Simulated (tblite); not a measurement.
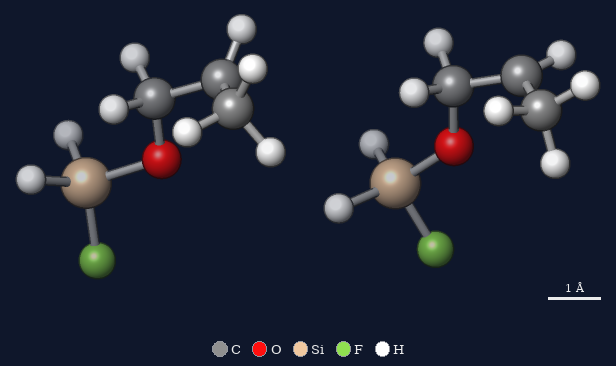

Two geometries of C3H8FOSi (multiplicity 2), drawn at one scale. One is the start of a relaxation, the other its converged end. A ball-and-stick model, seen from a free direction.

The calculation used GFN2-xTB geometry optimisation, gas phase (tblite). 

Which of the two is the end point?

Answer. The right one is the relaxed one. The energy falls by 70.8 kJ/mol in 106 geometry steps. The largest move after the best rigid fit is that of an H atom, 0.64 Å. Largest moves by element: H 0.64 Å, F 0.63 Å, O 0.41 Å, C 0.34 Å, Si 0.05 Å. Among the contacts that change: O–Si 1.715 → 1.604 Å, F–Si 1.665 → 1.599 Å, H–Si 1.497 → 1.455 Å, C–H 1.130 → 1.098 Å. Among the angles between lasting bonds that change: C–O–Si 111.5° → 131.9°, F–Si–H 113.6° → 106.9°, O–Si–F 107.6° → 101.1°. Cost: 0.52 s on 1 thread of Arm Neoverse V1 (shared host).
